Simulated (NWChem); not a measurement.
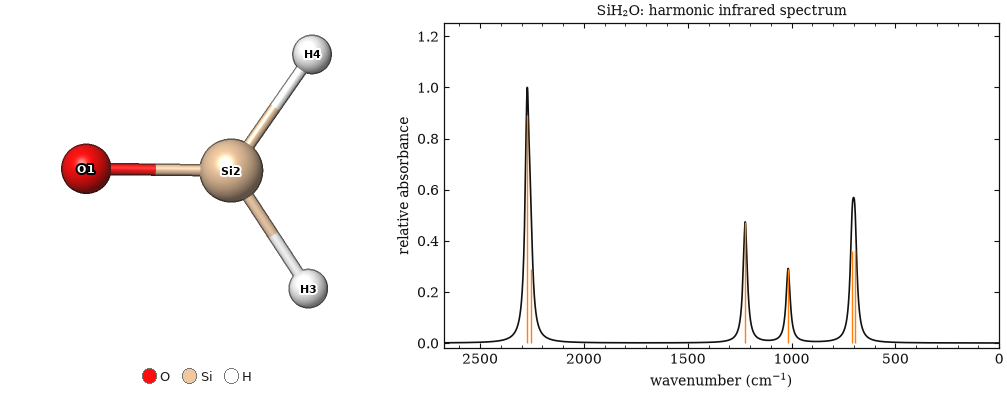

Infrared spectrum of SiH₂O, SMILES O=[SiH2]. Unscaled harmonic wavenumbers and double-harmonic intensities, mPW1PW91/pcseg-1, NWChem, at a geometry relaxed at this level, isolated molecule. Lorentzian lines of 24 cm⁻¹ full width. Close modes add up in the curve.

### Which lines are the most intense?

2273.1 cm⁻¹ (163.5 km/mol), 1223.0 cm⁻¹ (86.5 km/mol) and 695.0 cm⁻¹ (66.4 km/mol).

### List the modes.

```
  cm⁻¹  km/mol
 695.0    66.4
 707.6    66.1
1016.4    52.9
1223.0    86.5
2257.1    53.3
2273.1   163.5
```

Known limits of this run: double-zeta basis.

Run time: the NWChem run behind this (4 atoms in its input) needed 61 s of wall time on one thread of Intel Xeon Platinum 8259CL (Skylake/Cascade Lake). The host was shared with other jobs, which can slow a run.
